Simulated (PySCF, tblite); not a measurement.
# C9H14F6NSb: electronic excitations, NMR shifts

What do calculations give for the electronic excitations, NMR shifts of C9H14F6NSb (`CCCC[n+]1ccccc1.[F][Sb@OH8-]([F])([F])([F])([F])[F]`)?

Computed with tblite 0.8.0 and PySCF 2.14.0 and routines of our own; the level stands in each step. Atoms count from 0.

### Step 1. The starting structure

31 atoms, charge 0, multiplicity 1; geometry from: force field, distance geometry or constructed start.

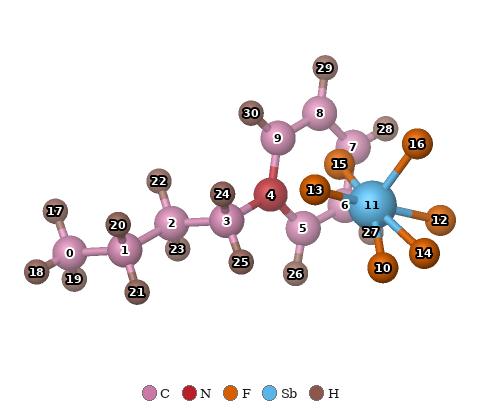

The starting geometry (carbon pink, nitrogen red, fluorine orange, antimony blue, hydrogen brown).

### Step 2. Geometry optimisation with GFN2-xTB

Job settings and geometry (Å):

```
{"job": {"kind": "relax", "xc": "GFN2-xTB", "basis": "xTB"}, "charge": 0, "multiplicity": 1}
C     -3.648700     0.643400     0.713100
C     -2.717100    -0.242500    -0.089500
C     -1.246700     0.120800     0.162900
C     -0.317800    -0.769400    -0.646900
N      1.086000    -0.381900    -0.369100
C      1.678300     0.554000    -1.153000
C      2.998800     0.935500    -0.922700
C      3.708800     0.345900     0.121400
C      3.085600    -0.616900     0.908900
C      1.761400    -0.965900     0.645600
F      1.648400    -3.214000    -4.186200
Sb     2.368200    -2.728100    -2.472800
F      3.965900    -1.783700    -3.194200
F      0.946400    -3.858400    -1.926600
F      2.635100    -3.486700    -4.381400
F      2.458800    -1.869900    -0.899200
F      3.648800    -4.121500    -2.017500
H     -3.467800     0.546800     1.788100
H     -4.694800     0.366100     0.527200
H     -3.526300     1.697300     0.438300
H     -2.888400    -1.287300     0.198300
H     -2.949000    -0.149700    -1.149600
H     -1.018300     0.041200     1.237400
H     -1.087600     1.167900    -0.111600
H     -0.429300    -1.826400    -0.366700
H     -0.498100    -0.685800    -1.716300
H      1.094000     0.996300    -1.951700
H      3.471800     1.687100    -1.544800
H      4.739000     0.629600     0.312600
H      3.624400    -1.085600     1.731200
H      1.243900    -1.707000     1.238100
```

Command:

```bash
$ OMP_NUM_THREADS=1 python large_run.py task.json out
```

One launch serves the whole session: the jobs run in the order shown.

Standard output:

```text
step      E/eV     max force
  0   -1620.82712   26.535
  1   -1626.07430   11.303
  2   -1629.31121    7.573
  3   -1631.92931    5.480
  4   -1633.09065    3.707
  5   -1633.56573    2.137
  6   -1633.77433    1.249
  7   -1633.89611    1.229
  8   -1634.13665    1.123
  9   -1634.37439    1.433
 10   -1634.48310    1.161
 11   -1634.55193    0.797
 12   -1634.61214    0.608
 13   -1634.65751    0.752
 14   -1634.70176    0.890
 15   -1634.74789    0.850
 16   -1634.79043    0.657
 17   -1634.82630    0.553
 18   -1634.86237    0.665
 19   -1634.90374    0.788
 20   -1634.94211    0.705
 21   -1634.96792    0.455
 22   -1634.98252    0.374
 23   -1634.99522    0.367
 24   -1635.00948    0.373
 25   -1635.02018    0.275
 26   -1635.02772    0.242
 27   -1635.03622    0.311
 28   -1635.04651    0.377
 29   -1635.05749    0.361
 30   -1635.06905    0.286
 31   -1635.08216    0.274
 32   -1635.09912    0.417
 33   -1635.12133    0.569
 34   -1635.14367    0.509
 35   -1635.16380    0.447
 36   -1635.18089    0.409
 37   -1635.20170    0.396
 38   -1635.22677    0.475
 39   -1635.24974    0.623
 40   -1635.27550    0.596
 41   -1635.29280    0.476
 42   -1635.30593    0.338
 43   -1635.31692    0.279
 44   -1635.32333    0.223
 45   -1635.32848    0.196
 46   -1635.33306    0.198
 47   -1635.33758    0.201
 48   -1635.34152    0.165
 49   -1635.34539    0.177
 50   -1635.34966    0.178
 51   -1635.35436    0.194
 52   -1635.35968    0.239
 53   -1635.36617    0.236
 54   -1635.37369    0.190
 55   -1635.38083    0.154
 56   -1635.38603    0.164
 57   -1635.38974    0.149
 58   -1635.39342    0.158
 59   -1635.39737    0.175
 60   -1635.40122    0.150
 61   -1635.40473    0.146
 62   -1635.40830    0.177
 63   -1635.41252    0.184
 64   -1635.41735    0.143
 65   -1635.42135    0.164
 66   -1635.42398    0.121
 67   -1635.42582    0.103
 68   -1635.42716    0.112
 69   -1635.42851    0.096
 70   -1635.42919    0.078
 71   -1635.43045    0.062
 72   -1635.43076    0.062
 73   -1635.43191    0.053
 74   -1635.43245    0.059
 75   -1635.43291    0.062
 76   -1635.43328    0.048
 77   -1635.43370    0.045
 78   -1635.43406    0.043
 79   -1635.43444    0.066
 80   -1635.43486    0.080
 81   -1635.43539    0.080
 82   -1635.43604    0.065
 83   -1635.43675    0.070
 84   -1635.43738    0.067
 85   -1635.43778    0.036
 86   -1635.43799    0.029
 87   -1635.43815    0.032
 88   -1635.43836    0.051
 89   -1635.43872    0.055
 90   -1635.43921    0.065
 91   -1635.43978    0.067
 92   -1635.44035    0.047
 93   -1635.44093    0.063
 94   -1635.44159    0.053
 95   -1635.44234    0.061
 96   -1635.44321    0.078
 97   -1635.44418    0.078
 98   -1635.44526    0.080
 99   -1635.44638    0.073
100   -1635.44743    0.079
101   -1635.44831    0.075
102   -1635.44912    0.073
103   -1635.44991    0.077
104   -1635.45061    0.078
105   -1635.45119    0.050
106   -1635.45170    0.053
107   -1635.45227    0.061
108   -1635.45301    0.077
109   -1635.45397    0.082
110   -1635.45503    0.092
111   -1635.45595    0.071
112   -1635.45659    0.053
113   -1635.45709    0.059
114   -1635.45765    0.075
115   -1635.45874    0.090
116   -1635.45964    0.060
117   -1635.46062    0.056
118   -1635.46130    0.052
119   -1635.46185    0.063
120   -1635.46226    0.042
121   -1635.46259    0.031
122   -1635.46288    0.033
123   -1635.46319    0.042
124   -1635.46359    0.049
125   -1635.46408    0.056
126   -1635.46456    0.037
127   -1635.46494    0.041
128   -1635.46528    0.038
129   -1635.46563    0.049
130   -1635.46604    0.053
131   -1635.46647    0.036
132   -1635.46686    0.039
133   -1635.46717    0.030
134   -1635.46748    0.036
135   -1635.46783    0.044
136   -1635.46825    0.062
137   -1635.46871    0.056
138   -1635.46912    0.032
139   -1635.46946    0.038
140   -1635.46978    0.041
141   -1635.47015    0.049
142   -1635.47060    0.039
143   -1635.47107    0.041
144   -1635.47152    0.047
145   -1635.47196    0.053
146   -1635.47243    0.051
147   -1635.47288    0.038
148   -1635.47338    0.042
149   -1635.47406    0.068
150   -1635.47509    0.097
151   -1635.47659    0.105
152   -1635.47841    0.083
153   -1635.48016    0.071
154   -1635.48144    0.110
155   -1635.48245    0.160
156   -1635.48523    0.117
157   -1635.48799    0.076
158   -1635.49239    0.123
159   -1635.49397    0.104
160   -1635.49587    0.075
161   -1635.49741    0.067
162   -1635.49831    0.091
163   -1635.49967    0.094
164   -1635.50121    0.079
165   -1635.50252    0.083
166   -1635.50372    0.103
167   -1635.50502    0.086
168   -1635.50651    0.068
169   -1635.50776    0.067
170   -1635.50897    0.084
171   -1635.50989    0.078
172   -1635.51059    0.041
173   -1635.51113    0.039
174   -1635.51169    0.059
175   -1635.51230    0.070
176   -1635.51285    0.055
177   -1635.51329    0.046
178   -1635.51365    0.043
179   -1635.51405    0.061
180   -1635.51455    0.070
181   -1635.51502    0.057
182   -1635.51532    0.029
183   -1635.51550    0.024
184   -1635.51565    0.023
185   -1635.51582    0.025
186   -1635.51601    0.023
187   -1635.51618    0.023
188   -1635.51637    0.029
189   -1635.51661    0.035
190   -1635.51690    0.033
191   -1635.51720    0.034
192   -1635.51753    0.038
193   -1635.51796    0.057
194   -1635.51857    0.074
195   -1635.51931    0.068
196   -1635.51995    0.043
197   -1635.52037    0.034
198   -1635.52072    0.040
199   -1635.52109    0.040
200   -1635.52144    0.031
201   -1635.52172    0.032
202   -1635.52196    0.032
203   -1635.52217    0.039
204   -1635.52235    0.027
205   -1635.52246    0.015
```

The steps of the relaxation:

```
step  energy from step 0 (eV)  largest force (eV/Å)
   0                   0.0000               26.5353
   1                  -5.2472               11.3038
   2                  -8.4841                7.5732
   3                 -11.1022                5.4800
   4                 -12.2635                3.7075
   5                 -12.7386                2.1379
   6                 -12.9472                1.2498
   7                 -13.0690                1.2286
   8                 -13.3095                1.1234
  25                 -14.1931                0.2752
  43                 -14.4898                0.2795
  60                 -14.5741                0.1504
  78                 -14.6069                0.0433
  95                 -14.6152                0.0609
 113                 -14.6300                0.0591
 130                 -14.6389                0.0531
 148                 -14.6463                0.0421
 165                 -14.6754                0.0822
 183                 -14.6884                0.0246
 201                 -14.6946                0.0322
 202                 -14.6948                0.0316
 203                 -14.6951                0.0391
 204                 -14.6952                0.0269
 205                 -14.6953                0.0151
```

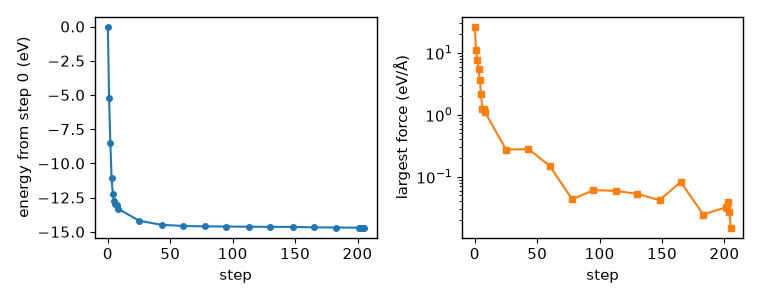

Energy and largest force along the relaxation.

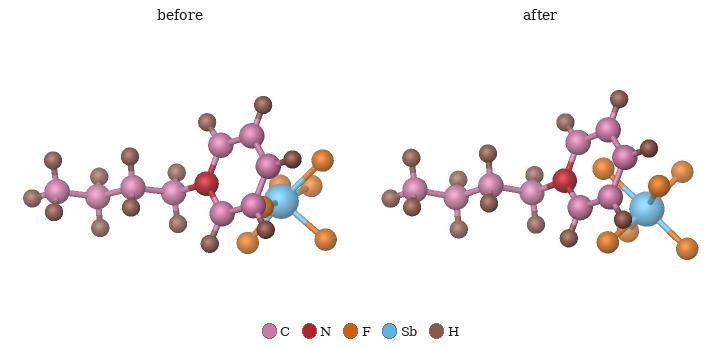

The geometry before (left) and after (right).

Close pairs (by a distance rule), those that changed most:

```
    bond  before (Å)  after (Å)  change (Å)
 F10–F14       1.042      2.707      +1.665
Sb11–F14       2.071      1.885      -0.186
Sb11–F15       1.795      1.951      +0.156
Sb11–F16       1.946      1.885      -0.062
Sb11–F12       1.991      1.939      -0.052
   C3–N4       1.483      1.449      -0.033
F10–Sb11       1.921      1.952      +0.031
   N4–C5       1.357      1.334      -0.023
```

The end geometry stands in the next job.

### Step 3. Electronic excitations: TDDFT B3LYP/def2-SVP

Job settings and geometry (Å):

```
{"job": {"kind": "uv", "basis": "def2-SVP", "grid": 1, "kgrid": 0, "vcut": 1.5, "nstates": 8, "ntriplets": 3, "tda": false, "delta": ["ip_vertical", "ea_vertical", "triplet_vertical"], "pop": true, "xc": "B3LYP"}, "charge": 0, "multiplicity": 1}
C     -3.622526     0.646288     0.697906
C     -2.672360    -0.293165    -0.035348
C     -1.216943     0.134354     0.146091
C     -0.266419    -0.800403    -0.606905
N      1.106387    -0.366801    -0.440865
C      1.632432     0.512320    -1.295605
C      2.921138     0.976407    -1.138027
C      3.684154     0.511374    -0.077006
C      3.118595    -0.404102     0.798286
C      1.822440    -0.824701     0.587284
F      1.302411    -1.694798    -2.982857
Sb     2.501575    -3.176111    -2.560393
F      3.639833    -1.823450    -1.763428
F      1.211584    -4.387557    -3.222791
F      3.362018    -2.941680    -4.220647
F      1.601955    -3.200256    -0.829544
F      3.677096    -4.536448    -1.994998
H     -3.403957     0.660578     1.763469
H     -4.650655     0.321144     0.564947
H     -3.532165     1.660319     0.314581
H     -2.800111    -1.308623     0.342083
H     -2.916594    -0.301056    -1.098735
H     -0.968249     0.130729     1.210181
H     -1.093406     1.155565    -0.222500
H     -0.357308    -1.821762    -0.235151
H     -0.503164    -0.809792    -1.671153
H      1.021405     0.815149    -2.132326
H      3.329391     1.663764    -1.860260
H      4.704856     0.835241     0.048037
H      3.683983    -0.818492     1.616592
H      1.356620    -1.562941     1.222318
```

With the program's defaults for keys left out, this is: TDDFT B3LYP/def2-SVP, vertical, gas phase, core orbitals frozen in the response, virtual orbitals cut by energy.

Standard output:

```text
start: PBE on a coarse grid of 116433 points
cycle   1  E = -1226.5391809641  dE = -6.920e+00  |g| = 5.199e+00  |ddm| = 1.427e+01
cycle   2  E = -589.2346261761  dE =  6.373e+02  |g| = 2.389e+01  |ddm| = 1.921e+02
cycle   3  E = -901.8641754552  dE = -3.126e+02  |g| = 1.747e+01  |ddm| = 1.516e+02
cycle   4  E = -1240.7265166862  dE = -3.389e+02  |g| = 2.363e+00  |ddm| = 1.197e+02
cycle   5  E = -1235.8098781720  dE =  4.917e+00  |g| = 4.044e+00  |ddm| = 1.388e+01
cycle   6  E = -1243.3623895729  dE = -7.553e+00  |g| = 1.136e+00  |ddm| = 4.994e+00
cycle   7  E = -1243.6267069199  dE = -2.643e-01  |g| = 5.585e-01  |ddm| = 1.783e+00
cycle   8  E = -1243.6703486252  dE = -4.364e-02  |g| = 2.346e-01  |ddm| = 5.068e-01
cycle   9  E = -1243.6772735662  dE = -6.925e-03  |g| = 1.475e-01  |ddm| = 2.771e-01
cycle  10  E = -1243.6818221220  dE = -4.549e-03  |g| = 7.594e-02  |ddm| = 2.015e-01
cycle  11  E = -1243.6822704448  dE = -4.483e-04  |g| = 5.914e-02  |ddm| = 1.242e-01
cycle  12  E = -1243.6831642350  dE = -8.938e-04  |g| = 2.003e-02  |ddm| = 7.349e-02
cycle  13  E = -1243.6832490744  dE = -8.484e-05  |g| = 9.708e-03  |ddm| = 3.216e-02
final grid: 116433 points
cycle  14  E = -1244.8499220058  dE = -5.375e-03  |g| = 1.421e-01  |ddm| = 4.426e-01
cycle  15  E = -1244.8458151145  dE =  4.107e-03  |g| = 2.133e-01  |ddm| = 3.053e-01
cycle  16  E = -1244.8534021942  dE = -7.587e-03  |g| = 4.774e-03  |ddm| = 1.791e-01
cycle  17  E = -1244.8534066745  dE = -4.480e-06  |g| = 2.957e-03  |ddm| = 8.725e-03
cycle  18  E = -1244.8534076145  dE = -9.400e-07  |g| = 1.297e-03  |ddm| = 3.718e-03
cycle  19  E = -1244.8534057558  dE =  1.859e-06  |g| = 2.890e-04  |ddm| = 1.370e-03
cycle  20  E = -1244.8534054307  dE =  3.251e-07  |g| = 1.328e-04  |ddm| = 3.799e-04
cycle  21  E = -1244.8534070263  dE = -1.596e-06  |g| = 4.004e-05  |ddm| = 1.506e-04
converged SCF energy = -1244.8534070263
Vertical ionisation energy (delta-SCF) = 10.5877 eV   <S^2> = 0.757
Vertical electron affinity (delta-SCF) = 0.9645 eV   <S^2> = 0.766
Vertical lowest triplet (delta-SCF) = 4.1285 eV   <S^2> = 2.005

Static polarisability (au): isotropic 125.358, principal 107.268 117.744 151.063

Singlet excitations
state   eV       nm        f      main configurations
  1   5.2319    237.0   0.04102   H->L 0.86
  2   5.4093    229.2   0.00462   H-1->L 0.86
  3   5.4366    228.1   0.00029   H-2->L 0.86
  4   5.5242    224.4   0.00141   H-3->L 0.90
  5   5.9014    210.1   0.02578   H-4->L 0.63, H-8->L 0.18, H->L+1 0.10
  6   5.9854    207.1   0.03538   H-6->L 0.87
  7   6.0524    204.9   0.00024   H-5->L 0.88
  8   6.0932    203.5   0.00217   H-7->L 0.68, H-9->L 0.16

Triplet excitations (Tamm-Dancoff, eV): 4.0752 4.2728 4.7155
```

It took 3 min on 1 thread of Arm Neoverse V1, shared host; peak memory 0.62 GiB.

The orbitals next to the gap, with their largest atomic shares:

```
orbital     eV                          atoms
 HOMO−4  -9.41     F13 17 %, C7 16 %, N4 10 %
 HOMO−3  -9.20   F10 26 %, F15 22 %, F14 21 %
 HOMO−2  -9.16   F12 26 %, F10 18 %, F15 17 %
 HOMO−1  -9.08   F12 28 %, F13 12 %, F15 11 %
   HOMO  -8.77      C5 20 %, C9 20 %, C6 19 %
   LUMO  -2.93      C7 31 %, N4 21 %, C5 16 %
 LUMO+1  -2.00      C6 25 %, C8 24 %, C9 21 %
 LUMO+2  -1.01  Sb11 44 %, F13 10 %, F16 10 %
 LUMO+3   0.46    H26 12 %, H30 12 %, H28 9 %
```

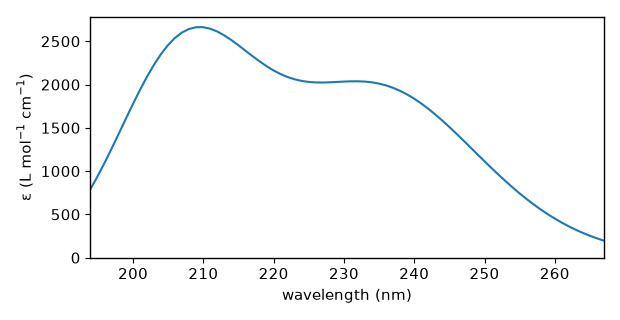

Absorption spectrum: each of the 8 states is a Gaussian band of 0.4 eV half-width at 1/e. Beyond the last state computed it falls off for lack of states.

Ground-state properties from the same run:

```
           property  computed
  dipole moment (D)     13.39
polarisability (Å³)     18.58
 HOMO–LUMO gap (eV)      5.84
      −ε(HOMO) (eV)      8.77
```

[end of part 1 of 2]
